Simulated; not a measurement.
# LiF: properties of a relaxed candidate, part 2 of 3

The task, for LiF: compute bands, density of states and charges, tighten the relaxation and compute its phonons.

DFT PBE, scalar-relativistic, plane waves, PAW. The steps go on from the part before.

## (4) Tight relaxation for the response runs, on the response runs' mesh and smearing

The input, input.yaml:

```yaml
crystal:
  lattice:
    - [-2.9712422, 2.9712422, 3.8968642]
    - [2.9712422, -2.9712422, 3.8968642]
    - [2.9712422, 2.9712422, -3.8968642]
  atoms:
    - { symbol: Li, position: [0.173832, 0.446219, 0.0] }
    - { symbol: Li, position: [0.553781, 0.553781, 0.727613] }
    - { symbol: Li, position: [0.0, 0.0, 0.0] }
    - { symbol: Li, position: [0.826168, 0.826168, 0.272387] }
    - { symbol: Li, position: [0.446219, 0.173832, 0.0] }
    - { symbol: F, position: [0.331177, 0.331177, 0.301962] }
    - { symbol: F, position: [0.970785, 0.668823, 0.0] }
    - { symbol: F, position: [0.668823, 0.970785, 0.0] }
    - { symbol: F, position: [0.029215, 0.029215, 0.698038] }
    - { symbol: F, position: [0.5, 0.5, 0.0] }
basis:
  ecutwfc: 420
kpoints:
  mp_grid: { grid: [6, 6, 6] }
hamiltonian:
  xc: pbe
scf:
  occupations: { method: fixed }
output:
  forces: true
  stress: true
  eigenvalues: true
  write_density: true
  write_potential: true
  elf: true
  volumetric_format: npy
relax:
  adjacent_minimum: "off"
  f_tol: 0.001
  max_steps: 60
  cell: { stress_tol: 0.01 }
```

On the command line:

```bash
dft run input.yaml --threads 4 --pin off --max-ram 8192MiB --backend cpu --events-out ev --progress --plain --runs-dir out
```

What it wrote:

```text
Warning: RAYON_NUM_THREADS=4 ignored (pool sized by the plan → 4); use --threads N
Engine: dft, x86_64-unknown-linux-gnu
Pseudopotentials: kind: paw
Pseudopotential: Li, paw, valence charge 3, recommended cutoff 420 eV (normal), Li.paw
Pseudopotential: F, paw, valence charge 7, recommended cutoff 420 eV (normal), F.paw
Functional definition: PBE
  parameter kappa = 0.804
  parameter beta = 0.06672455060314922
  exchange = pbe_x(kappa = kappa, mu = beta*pi^2/3)
  correlation = pbe_c(beta = beta)
Crystal: 10 atoms, lattice volume = 137.610 Å³
Basis set: ecut = 420 eV, 2657 PW (Γ), exchange–correlation on 80×80×80 points (8 copies of the dense FFT grid, shifted against one another)
Bands: 35, of which v1, the nominal top of the filled ones, is band 25 counted from 1 (24 counted from 0)
Symmetry: 8 space group operations
Space group: I-42m (ITA 121), of the structure as read, at distance tolerance 5.2e-5 Å
k-points: 30 of 216 (time reversal used)
Non-local potential: Li, projectors of the file, l = 0: 3, l = 1: 2, l = 2: 1
Non-local potential: F, projectors of the file, l = 0: 2, l = 1: 2, l = 2: 1
PAW form: soft (Blöchl's): semilocal exchange-correlation on the pseudo side does not see the compensation charge
PAW one-centre angular grid: Li, 110 points (default); XC on 64 Gauss nodes
PAW one-centre angular grid: F, 110 points (default); XC on 64 Gauss nodes
Initial density: superposition of atomic densities (neutral atoms: chi_scale 0, normalization atom), corrected by the library's trained network
Initial wavefunctions: pseudopotential atomic-orbital guess
Functional: x = pbe(κ = 0.804, μ = 0.2195149727645171), c = pbe(β = 0.06672455060314922)
SCF iter   1: F=—  HF=-5079.997177 eV  |F-HF|=—  |Δ(HF+E_count)|=         —  Δρ=7.47e-4  dr2=5.57e-4  ethr=1.77e-3  ⟨swp⟩=4.3  Hψ=3895  notcnv=0  defer=235
preconditioner: auto → Resta (q_TF=auto, 2.305 Å⁻¹)  ε∞=2.3  [insulator: Δε(μ)=6.694 eV  Ē_g=17.254 eV  n_scr=26 (ndim 8)  ℏωp=20.0 eV  f_vac=0.323  ε∞_Penn≈2.3]
SCF iter   2: F=—  HF=-5079.997483 eV  |F-HF|=—  |Δ(HF+E_count)|=   3.05e-4  Δρ=4.15e-4  dr2=1.30e-4  ethr=1.11e-6  ⟨swp⟩=2.1  Hψ=1782  notcnv=0  defer=240
SCF iter   3: F=—  HF=-5079.997975 eV  |F-HF|=—  |Δ(HF+E_count)|=   4.92e-4  Δρ=1.63e-4  dr2=3.64e-5  ethr=2.59e-7  ⟨swp⟩=2.0  Hψ=1420  notcnv=0  defer=240
SCF iter   4: F=—  HF=-5079.998133 eV  |F-HF|=—  |Δ(HF+E_count)|=   1.58e-4  Δρ=2.80e-5  dr2=8.35e-7  ethr=7.27e-8  ⟨swp⟩=2.0  Hψ=1419  notcnv=0  defer=240
SCF iter   5: F=—  HF=-5079.998135 eV  |F-HF|=—  |Δ(HF+E_count)|=   2.13e-6  Δρ=2.00e-5  dr2=3.06e-7  ethr=1.67e-9  ⟨swp⟩=2.0  Hψ=1509  notcnv=0  defer=240
SCF iter   6: F=-5079.998135 eV  HF=-5079.998135 eV  |F-HF|=9.85e-10  |Δ(HF+E_count)|=   5.30e-8  Δρ=4.29e-6  dr2=1.50e-8  ethr=2.00e-10  ⟨swp⟩=13.2  Hψ=8162  notcnv=0
SCF 1 converged in 6 iterations: F = -5079.998135 eV  dr2 = 1.50e-8
relax step   1: F+E_penalty+E_count = -5079.99813504 eV  Δ(F+E_penalty+E_count) = +0.000e0 eV  max|allowed force component| = 4.592e-3 eV/Å  Δτ_max = 0.0000 Å  P = +0.023 GPa  Ω = 137.610 Å³  (6 SCF iters, dr2 threshold 1.00e-7 eV, accepted)
Crystal: 10 atoms, lattice volume = 137.633 Å³
Initial density: handed on by an earlier stage of this run
Initial wavefunctions: those handed on with the density
iter 1 solved again at ethr=3.95e-9 eV; its pass at ethr=3.10e-3 eV (dr2=1.97e-6 eV) is discarded
SCF iter   1: F=—  HF=-5079.998044 eV  |F-HF|=—  |Δ(HF+E_count)|=         —  Δρ=5.69e-5  dr2=1.96e-6  ethr=3.95e-9  ⟨swp⟩=2.0  Hψ=4009  notcnv=0  defer=131
preconditioner: auto → Resta (q_TF=auto, 2.305 Å⁻¹)  ε∞=2.3  [insulator: Δε(μ)=6.703 eV  Ē_g=17.243 eV  n_scr=26 (ndim 8)  ℏωp=20.0 eV  f_vac=0.319  ε∞_Penn≈2.3]
SCF iter   2: F=—  HF=-5079.998088 eV  |F-HF|=—  |Δ(HF+E_count)|=   4.44e-5  Δρ=2.85e-5  dr2=5.78e-7  ethr=3.92e-9  ⟨swp⟩=2.0  Hψ=1659  notcnv=0  defer=131
SCF iter   3: F=—  HF=-5079.998088 eV  |F-HF|=—  |Δ(HF+E_count)|=   1.43e-7  Δρ=1.54e-5  dr2=1.87e-7  ethr=1.16e-9  ⟨swp⟩=2.0  Hψ=1359  notcnv=0  defer=131
SCF iter   4: F=—  HF=-5079.998088 eV  |F-HF|=—  |Δ(HF+E_count)|=   5.03e-8  Δρ=2.05e-6  dr2=3.17e-9  ethr=3.74e-10  ⟨swp⟩=2.0  Hψ=1359  notcnv=0  defer=131
SCF iter   5: F=-5079.998088 eV  HF=-5079.998088 eV  |F-HF|=2.82e-10  |Δ(HF+E_count)|=  9.90e-10  Δρ=6.50e-7  dr2=4.24e-10  ethr=5.46e-12  ⟨swp⟩=9.1  Hψ=6016  notcnv=0
SCF 2 converged in 5 iterations: F = -5079.998088 eV  dr2 = 4.24e-10
relax step   2: F+E_penalty+E_count = -5079.99808835 eV  Δ(F+E_penalty+E_count) = +4.669e-5 eV  max|allowed force component| = 2.838e-3 eV/Å  Δτ_max = 0.0004 Å  P = +0.018 GPa  Ω = 137.633 Å³  energy of the carried Pulay correction = -6.050e-5 eV  (5 SCF iters, dr2 threshold 2.73e-9 eV, accepted)
Crystal: 10 atoms, lattice volume = 137.702 Å³
iter 1 solved again at ethr=1.65e-8 eV; its pass at ethr=3.10e-3 eV (dr2=8.25e-6 eV) is discarded
SCF iter   1: F=—  HF=-5079.997875 eV  |F-HF|=—  |Δ(HF+E_count)|=         —  Δρ=8.49e-5  dr2=7.83e-6  ethr=1.65e-8  ⟨swp⟩=3.0  Hψ=3877  notcnv=0  defer=141
preconditioner: auto → Resta (q_TF=auto, 2.304 Å⁻¹)  ε∞=2.3  [insulator: Δε(μ)=6.701 eV  Ē_g=17.239 eV  n_scr=26 (ndim 8)  ℏωp=20.0 eV  f_vac=0.319  ε∞_Penn≈2.3]
SCF iter   2: F=—  HF=-5079.997914 eV  |F-HF|=—  |Δ(HF+E_count)|=   3.92e-5  Δρ=4.08e-5  dr2=2.28e-6  ethr=1.57e-8  ⟨swp⟩=2.0  Hψ=1651  notcnv=0  defer=141
SCF iter   3: F=—  HF=-5079.997914 eV  |F-HF|=—  |Δ(HF+E_count)|=   2.46e-7  Δρ=2.78e-5  dr2=6.84e-7  ethr=4.56e-9  ⟨swp⟩=2.0  Hψ=1359  notcnv=0  defer=141
SCF iter   4: F=—  HF=-5079.997914 eV  |F-HF|=—  |Δ(HF+E_count)|=   1.83e-7  Δρ=3.21e-6  dr2=1.59e-8  ethr=1.37e-9  ⟨swp⟩=2.0  Hψ=1388  notcnv=0  defer=141
SCF iter   5: F=—  HF=-5079.997914 eV  |F-HF|=—  |Δ(HF+E_count)|=   6.01e-9  Δρ=1.18e-6  dr2=1.71e-9  ethr=3.18e-11  ⟨swp⟩=3.0  Hψ=1896  notcnv=0  defer=141
SCF iter   6: F=-5079.997914 eV  HF=-5079.997914 eV  |F-HF|=1.56e-10  |Δ(HF+E_count)|=  7.49e-10  Δρ=6.84e-7  dr2=3.96e-10  ethr=2.64e-12  ⟨swp⟩=9.3  Hψ=6058  notcnv=0
SCF 3 converged in 6 iterations: F = -5079.997914 eV  dr2 = 3.96e-10
relax step   3: F+E_penalty+E_count = -5079.99791394 eV  Δ(F+E_penalty+E_count) = +1.744e-4 eV  max|allowed force component| = 5.393e-4 eV/Å  Δτ_max = 0.0006 Å  P = -0.004 GPa  Ω = 137.702 Å³  energy of the carried Pulay correction = -2.468e-4 eV  (6 SCF iters, dr2 threshold 1.32e-9 eV, accepted)
Initial wavefunctions: pseudopotential atomic-orbital guess (no wavefunctions were taken with the density)
iter 1 solved again at ethr=1.64e-9 eV; its pass at ethr=3.10e-3 eV (dr2=8.20e-7 eV) is discarded
SCF iter   1: F=—  HF=-5079.998076 eV  |F-HF|=—  |Δ(HF+E_count)|=         —  Δρ=7.36e-6  dr2=2.12e-8  ethr=1.64e-9  ⟨swp⟩=3.0  Hψ=6733  notcnv=0  defer=240
preconditioner: auto → Resta (q_TF=auto, 2.304 Å⁻¹)  ε∞=2.3  [insulator: Δε(μ)=6.702 eV  Ē_g=17.253 eV  n_scr=26 (ndim 8)  ℏωp=20.0 eV  f_vac=0.319  ε∞_Penn≈2.3]
SCF iter   2: F=—  HF=-5079.998118 eV  |F-HF|=—  |Δ(HF+E_count)|=   4.22e-5  Δρ=5.45e-6  dr2=1.48e-8  ethr=4.24e-11  ⟨swp⟩=3.0  Hψ=2019  notcnv=0  defer=240
SCF iter   3: F=—  HF=-5079.998118 eV  |F-HF|=—  |Δ(HF+E_count)|=  3.74e-10  Δρ=2.82e-6  dr2=2.67e-9  ethr=2.97e-11  ⟨swp⟩=2.0  Hψ=1314  notcnv=0  defer=240
SCF iter   4: F=—  HF=-5079.998118 eV  |F-HF|=—  |Δ(HF+E_count)|=   3.04e-9  Δρ=9.62e-7  dr2=4.04e-10  ethr=5.35e-12  ⟨swp⟩=3.0  Hψ=1759  notcnv=0  defer=240
SCF iter   5: F=—  HF=-5079.998118 eV  |F-HF|=—  |Δ(HF+E_count)|=  4.34e-10  Δρ=1.48e-7  dr2=1.92e-11  ethr=1.00e-12  ⟨swp⟩=2.0  Hψ=1359  notcnv=0  defer=240
SCF iter   6: F=—  HF=-5079.998118 eV  |F-HF|=—  |Δ(HF+E_count)|=  3.64e-12  Δρ=9.18e-8  dr2=7.44e-12  ethr=1.00e-12  ⟨swp⟩=13.1  Hψ=6717  notcnv=0
SCF iter   7: F=-5079.998118 eV  HF=-5079.998118 eV  |F-HF|=1.82e-12  |Δ(HF+E_count)|=  1.82e-12  Δρ=3.58e-8  dr2=1.03e-12  ethr=1.00e-12  ⟨swp⟩=4.0  Hψ=3262  notcnv=0
SCF 4 converged in 7 iterations: F = -5079.998118 eV  dr2 = 1.03e-12
relax step   4: F+E_penalty+E_count = -5079.99811806 eV  Δ(F+E_penalty+E_count) = -2.041e-4 eV  max|allowed force component| = 5.377e-4 eV/Å  Δτ_max = 0.0000 Å  P = -0.000 GPa  Ω = 137.702 Å³  stress off target by 5.45e-3 GPa  SCF on the basis re-selected at this cell (its energy is not comparable with the rows above)  (7 SCF iters)
basis re-selected at this cell: Δ(F+E_penalty+E_count) = -2.041e-4 eV, ΔP = +0.004 GPa vs the last step (what re-selecting the basis moved, of the pressure what is left beyond the Pulay correction that the steps carried, after the strain that the cell walked since its last selection, with what the two solves' SCF thresholds leave and, on support functions, any second-order correction that the steps lacked; it is no measure of the basis error at this ecutwfc). This SCF's stress stands 5.45e-3 GPa from its target on what of the cell is left free (relax.cell.stress_tol is 1.00e-2 GPa) and its largest allowed force component is 5.38e-4 eV/Å (relax.f_tol is 1.00e-3 eV/Å): within both
SCF converged after 7 iterations
Free energy (F): -5079.998118 eV
Harris-Foulkes:  -5079.998118 eV  (|F-HF|=1.82e-12)
Internal energy: -5079.998118 eV  (E = F + TS)
E sigma→0 (E₀):  -5079.998118 eV
Fermi energy:    -2.807585 eV
--- Per-component energies (eV) ---
  E_band       = -759.337784
  E_kinetic    = 1149.835038
  E_local      = -4696.680249  (includes V_loc(G=0)·N_el)
  E_nonlocal   = 201.972612
  E_hartree    = 1783.466721
  E_xc         = -457.458920
  E_vxc        = -586.476321  (∫ρ·V_xc dr)
  E_paw        = -1108.780045  (= ΣΔE_a)
  E_vpaw       = -394.932660  (= ΣTr[D̂ρ^β])
  E_aug_tail   = 0.010375  (compensation charges beyond the density's cutoff)
  E_ewald      = -1952.363652
  E_smearing   = -0.000000  (= −TS)
  E_closure    = -0.000000  (closes the sum)
  Σ components = -5079.998118   (vs F -5079.998118, Δ=0.00e0)
--- Forces (eV/Å), atoms counted from 1 ---
  atom   1  Li     0.00035492    -0.00035492     0.00006510
  atom   2  Li    -0.00035492    -0.00035492    -0.00006510
  atom   3  Li     0.00000000    -0.00000000     0.00000000
  atom   4  Li     0.00035492     0.00035492    -0.00006510
  atom   5  Li    -0.00035492     0.00035492     0.00006510
  atom   6  F     -0.00011472    -0.00011472    -0.00053766
  atom   7  F      0.00011472    -0.00011472     0.00053766
  atom   8  F     -0.00011472     0.00011472     0.00053766
  atom   9  F      0.00011472     0.00011472    -0.00053766
  atom  10  F     -0.00000000     0.00000000     0.00000000
  max |Σ_I F_I| component: 1.90e-18 eV/Å
--- Stress (GPa, compression-positive) ---
        0.002245      -0.000000       0.000000
        0.000000       0.002245       0.000000
        0.000000       0.000000      -0.005449
  P = ⅓ Tr σ = -0.0003 GPa (-0.003 kbar)
--- Band table (eV; the first three rows and the last of 30) ---
  k-point 0: bands = ["-43.5306", "-43.5104", "-43.4564", "-43.4564", "-43.4364", "-22.0229", "-21.9875", "-21.8560", "-21.7297", "-21.7297", "-4.5191", "-4.5145", "-4.2811", "-3.9673", "-3.9673", "-3.5703", "-3.5703", "-3.5353", "-3.4969", "-2.9914", "-2.9914", "-2.9885", "-2.8258", "-2.8203", "-2.8203", "3.8946", "8.1176", "8.6577", "8.6577", "8.8089", "10.1677", "10.4077", "10.4077", "10.5113", "11.4898"]
  k-point 1: bands = ["-43.5291", "-43.5117", "-43.4565", "-43.4564", "-43.4365", "-22.0264", "-21.9831", "-21.8552", "-21.7313", "-21.7301", "-4.5709", "-4.4879", "-4.2573", "-4.0132", "-3.8985", "-3.5991", "-3.5731", "-3.4873", "-3.3690", "-3.0515", "-3.0501", "-2.9762", "-2.9223", "-2.8223", "-2.8153", "4.1760", "7.7426", "8.4135", "8.4374", "9.1036", "9.3741", "10.6288", "10.8233", "10.8474", "11.3906"]
  k-point 2: bands = ["-43.5261", "-43.5142", "-43.4565", "-43.4565", "-43.4370", "-22.0336", "-21.9742", "-21.8532", "-21.7345", "-21.7310", "-4.6536", "-4.4271", "-4.1932", "-4.0920", "-3.7552", "-3.6162", "-3.5540", "-3.4511", "-3.2017", "-3.1547", "-3.1139", "-3.0617", "-2.9850", "-2.8741", "-2.8091", "4.9092", "7.4025", "7.7809", "7.9878", "8.1543", "10.3152", "10.3502", "10.5729", "11.3697", "12.1826"]
  k-point 29: bands = ["-43.5204", "-43.5185", "-43.4565", "-43.4565", "-43.4383", "-22.0536", "-21.9542", "-21.8513", "-21.7341", "-21.7341", "-4.8350", "-4.2916", "-4.0344", "-3.7403", "-3.6756", "-3.5896", "-3.5896", "-3.4872", "-3.4872", "-3.1645", "-3.1645", "-3.0204", "-3.0204", "-3.0190", "-2.8637", "5.9051", "6.5772", "6.8166", "7.4459", "7.4459", "10.6907", "11.7859", "11.7859", "11.8142", "12.6959"]
--- Relaxed structure (3 steps of the walk, 3 accepted, 1 SCFs on fresh bases) ---
  F+E_penalty+E_count = -5079.99811806 eV   max|allowed force component| = 5.377e-4 eV/Å   (the final SCF, on the basis selected at the relaxed cell)
  cell:  # Å, volume = 137.7019 Å³
    - [-2.9724543561948202, 2.9724543561948202, 3.896273250468104]
    - [2.9724543561948202, -2.9724543561948202, 3.896273250468104]
    - [2.9724543561948202, 2.9724543561948202, -3.896273250468104]
  atoms:
    - { symbol: Li, position: [0.1737965296739219, 0.4463959159508313, 0.0] }
    - { symbol: Li, position: [0.5536040840491687, 0.5536040840491687, 0.7274006137230906] }
    - { symbol: Li, position: [-8.559144228999813e-23, 1.2257629661018114e-21, -2.337631771481055e-21] }
    - { symbol: Li, position: [0.826203470326078, 0.826203470326078, 0.2725993862769094] }
    - { symbol: Li, position: [0.4463959159508313, 0.1737965296739219, 0.0] }
    - { symbol: F, position: [0.33112153105763387, 0.33112153105763387, 0.30190702489510024] }
    - { symbol: F, position: [0.9707854938374664, 0.668878468942366, 0.0] }
    - { symbol: F, position: [0.668878468942366, 0.9707854938374664, 0.0] }
    - { symbol: F, position: [0.029214506162533682, 0.029214506162533682, 0.6980929751048999] }
    - { symbol: F, position: [0.5, 0.5, -2.337631771481017e-21] }
```

Run time: 18 s. Hardware: 4 threads of Intel Xeon Platinum 8259CL at 2.50GHz (Skylake/Cascade Lake), shared host; peak memory 0.52 GiB.

The steps of the relaxation:

| step | energy from step 1 (eV/cell) | largest force component (eV/Å) | pressure (GPa) | volume (Å³) |
| --- | --- | --- | --- | --- |
| 1 | 0.0000 | 0.0046 | 0.02 | 137.61 |
| 2 | 0.0000 | 0.0028 | 0.02 | 137.63 |
| 3 | 0.0002 | 0.0005 | 0.00 | 137.70 |
| 4 | 0.0000 | 0.0005 | 0.00 | 137.70 |

Step 1 is the start. Step 4 repeats the geometry before it on a plane-wave basis chosen anew for that cell, so its energy need not be comparable with the rows above.

Lengths and angles in the start's conventional setting:

|  | before | after | change |
| --- | --- | --- | --- |
| a (Å) | 5.942 | 5.945 | 0.0 % |
| b (Å) | 5.942 | 5.945 | 0.0 % |
| c (Å) | 7.794 | 7.793 | 0.0 % |
| volume (Å³/atom) | 13.76 | 13.77 | +0.1 % |
| shortest distance (Å) | 1.790 | 1.790 | 0.0 % |
| space group (0.01 Å) | I-42m | I-42m | same |

Forces and stress were held to the start's 8 operations: a distortion of lower symmetry was not tested.

The maps below are laid out on this run's own conventional cell (a, b, c = 5.945, 5.945, 7.793 Å).

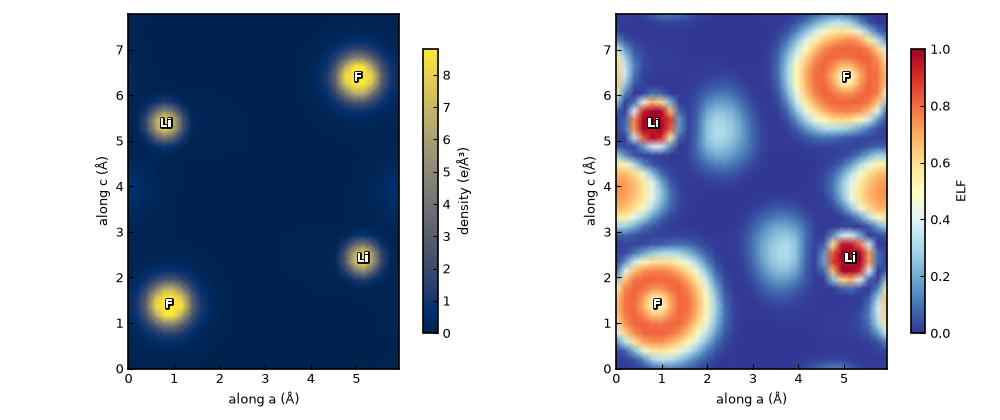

Density (left) and ELF (right) in a lattice plane of the grid's cell (edges 5.94 and 7.79 Å, at 0.136 of the third edge), which holds Li and F. Only atoms in the plane are labelled; the density scale stops at 8.80 e/Å³. Both are smooth fields of the valence electrons: close to the nuclei they are not physical.

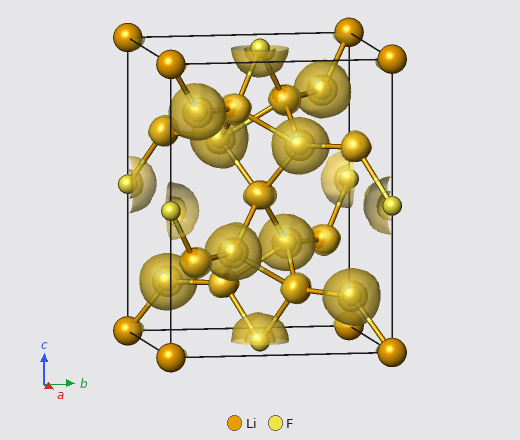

Surface of ELF = 0.77, drawn in one cell.

Maxima of ELF outside the ion cores: 0.83 in the shell around F, 0.6 Å from F.

(Continued in part 3 of 3.)
